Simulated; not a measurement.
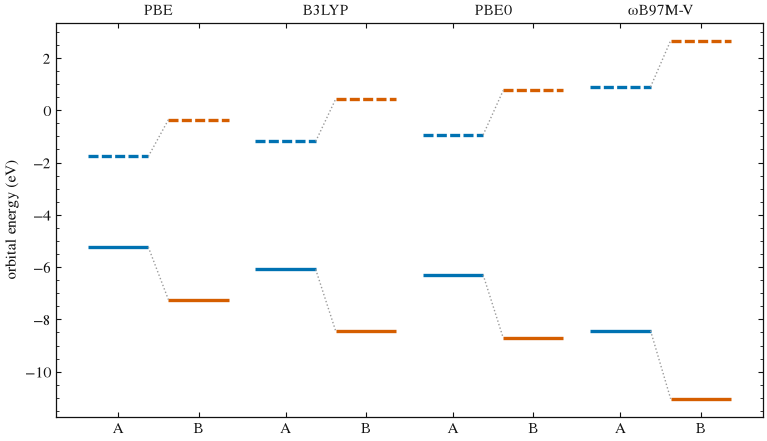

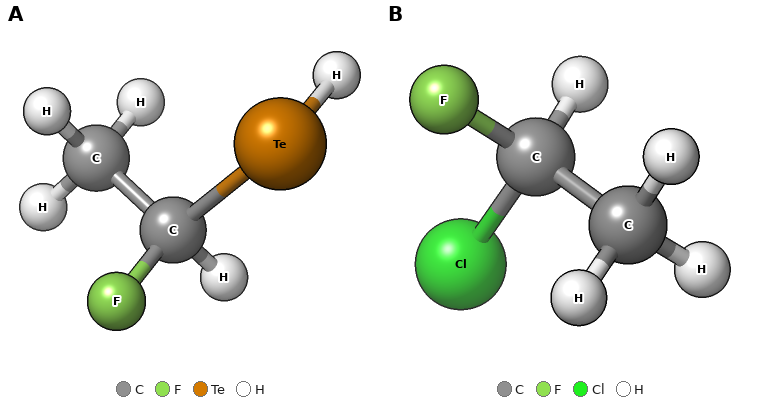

One change: A, C₂H₅FTe (SMILES C[C@H](F)[TeH]), becomes B, C₂H₄ClF (SMILES C[C@H](F)Cl). TeH on C is replaced by Cl. HOMO (solid) and LUMO (dashed) computed in def2-TZVPP at PBE0-D4/def2-TZVP geometries, both minima by their frequencies, gas phase. Empty levels above zero depend strongly on the basis.

### What does the change do to HOMO and LUMO?

PBE: the HOMO falls by 2.01 eV, the LUMO rises by 1.40 eV, and the separation goes from 3.46 to 6.88 eV. B3LYP: the HOMO falls by 2.37 eV, the LUMO rises by 1.63 eV, and the separation goes from 4.90 to 8.90 eV. PBE0: the HOMO falls by 2.41 eV, the LUMO rises by 1.70 eV, and the separation goes from 5.35 to 9.47 eV. ωB97M-V: the HOMO falls by 2.61 eV, the LUMO rises by 1.77 eV, and the separation goes from 9.33 to 13.70 eV.

### Do the functionals agree on the effect?

They agree on the direction for both levels; the HOMO shift lies between −2.61 and −2.01 eV and the LUMO shift between 1.40 and 1.77 eV, while the separations themselves differ by up to 6.8 eV between functionals.

Caveats: core potentials past krypton; spin-orbit coupling is left out, and with Te it can shift these values.
